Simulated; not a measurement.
# Band structure of 1T-BiTeBr, 3 layers

1T-BiTeBr, 3 layers, a = 4.230 Å in the plane. These bands were taken from an LDA calculation by the program (a plane-wave cutoff of 420 eV and 12 × 12 × 1 k-points). Zero is the top of the valence band.

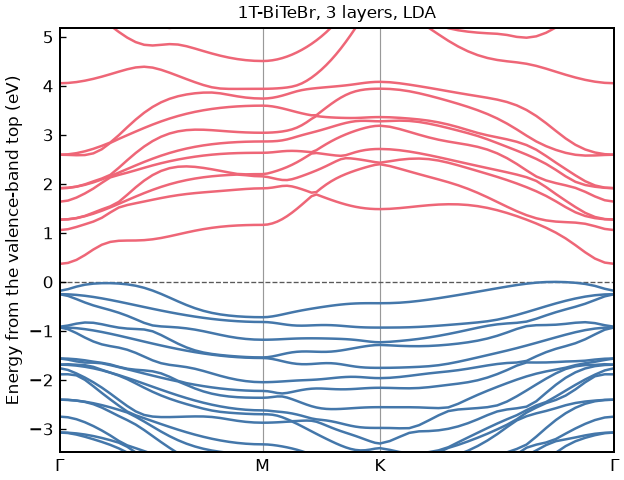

Along this path the valence-band top lies between Γ and K (about 25 % of the way from Γ) and the conduction-band bottom at Γ. That makes an indirect gap of 0.37 eV. Vertical transitions start at 0.53 eV, between Γ and K (about 4 % of the way from Γ). Spin–orbit coupling is left out.

| point | highest filled (eV) | lowest empty (eV) | difference (eV) |
| --- | --- | --- | --- |
| Γ | −0.18 | 0.37 | 0.55 |
| M | −0.72 | 1.16 | 1.88 |
| K | −0.44 | 1.48 | 1.92 |

Run time: 2.2 min on 4 threads of Arm Neoverse V1, shared host (SCF, bands and DOS, LDA, BiTeBr, 9 atoms, k-mesh 12×12×1, cutoff 420 eV).
